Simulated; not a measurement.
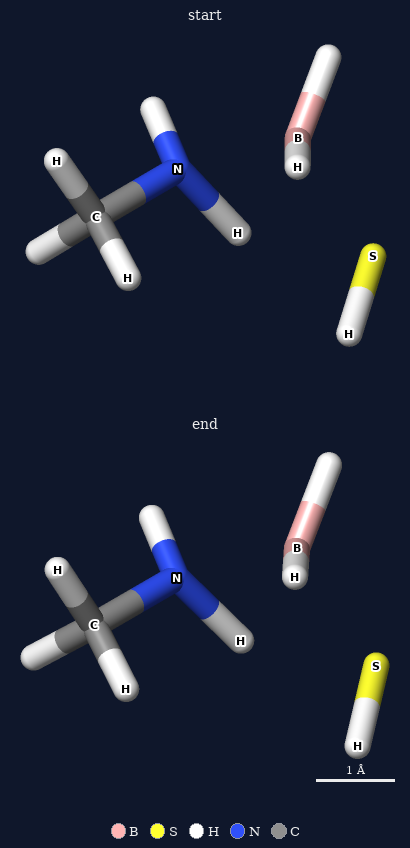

The structure of CH₈BNS before (top) and after (bottom) a constrained relaxation, at one scale.

Style: stick. Shown from a free direction.

The reaction that was planned forms B1–N6, S2–H5 and breaks B1–S2, H5–N6 (atoms numbered from 1 in input order).

These are results of RKS PBE0-D4/def2-SVP, not measurements. (held fixed: the distance between atoms 1 (B) and 6 (N), the distance between atoms 2 (S) and 5 (H), the distance between atoms 1 (B) and 2 (S), the distance between atoms 5 (H) and 6 (N), counting from 1; force threshold 0.08 eV/Å; at most 120 steps)

**What changed between the two?**

The optimiser took 3 steps. An H atom moves most after the best rigid fit: 0.12 Å. By element the largest moves are H 0.12 Å, S 0.04 Å, B 0.03 Å, N 0.03 Å, C 0.03 Å. Near-neighbour distances that change, for instance: B–H 1.164 → 1.206 Å, H–S 1.329 → 1.352 Å, H–N 1.011 → 1.019 Å, C–H 1.094 → 1.102 Å.

Time and hardware: the PBE0-D4/def2-SVP run behind this (12 atoms in its input) took 4.8 s (wall time) on 4 threads (processor not recorded). The program was a development build.
